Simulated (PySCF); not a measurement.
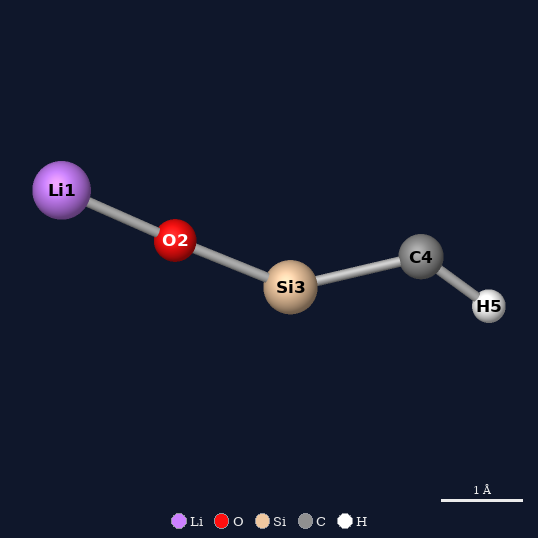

Orthographic view with a scale bar. Computed geometry: PBE-D4/def2-SVP optimisation. No frequency run is at hand to confirm it as a minimum.

Give an XYZ file in the frame of the picture: x to the right, y up, z towards the viewer, origin at the mean of the atomic positions.

```xyz
5
CHLiOSi
Li  -2.81   0.82   0.87
O   -1.40   0.19   0.32
Si   0.04  -0.39  -0.16
C    1.66  -0.01  -0.34
H    2.50  -0.62  -0.69
```

Timing: the run behind this (5 atoms in its input) took 2.5 min of wall time on 2 threads of AMD EPYC 7B13. The host was shared with other jobs, which can slow a run.
